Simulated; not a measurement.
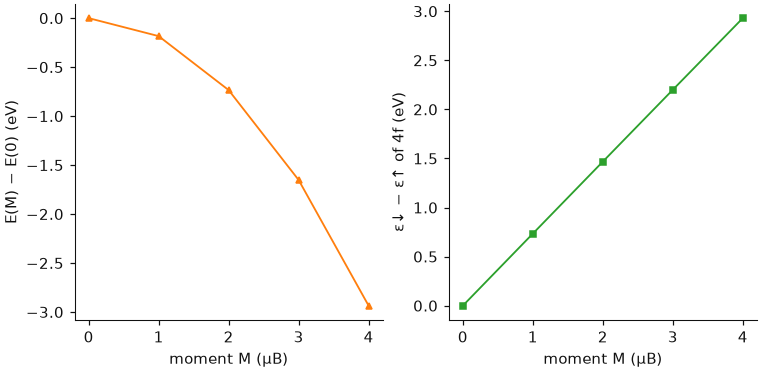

For Dy²⁺ in [Xe] 4f10, the spin moment of the 4f shell is fixed at a series of values. Computed with the in-house radial solver: scalar-relativistic Kohn-Sham, PBE, spin-polarised, spherical densities, finite nucleus. The plot shows the energy and the exchange splitting.

Describe both curves.

The energy falls with the moment, to −2.94 eV at M = 4 μB, the largest moment run, in line with Hund's first rule (at fractional spins the functional's fractional-spin error adds to the fall). A fit E = −I M²/4 gives an exchange integral I of about 0.73 eV, and the exchange splitting grows nearly in proportion to M, to 2.93 eV (0.73 eV per μB).

Timing: 5 timed runs behind this needed 0.34 to 0.36 s of wall time each (median 0.34 s), on one thread (processor not recorded).
